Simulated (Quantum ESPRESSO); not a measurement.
# Band gap under strain: 1T-PtS₂ monolayer

Runs of 1T-PtS₂ monolayer, by PBE in Quantum ESPRESSO; each point is a run of its own. Spin–orbit coupling is left out.

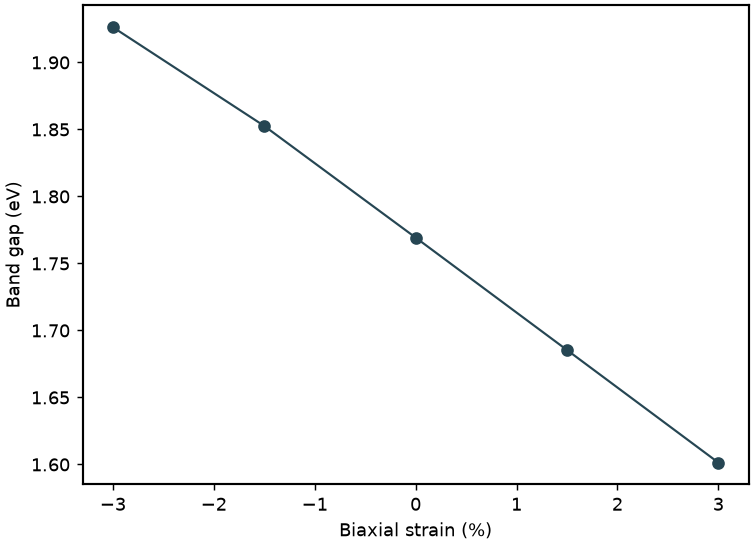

The gap is 1.77 eV in the starting cell, from which the strain counts, 1.93 eV at −3 % and 1.60 eV at +3 %. The gaps are taken between the mesh's k-points, so a finer mesh can make them a little smaller.

Unless a measurement is named, the values are calculated.

Cost of the run (Quantum ESPRESSO, whole script of 5 runs, PBE, PtS2, k-mesh 12×12×1, cutoff 40 Ry): 5.4 min of wall time on 2 MPI ranks of Arm Neoverse V1, shared host.

[This study's Quantum ESPRESSO runs used version 7.5.]
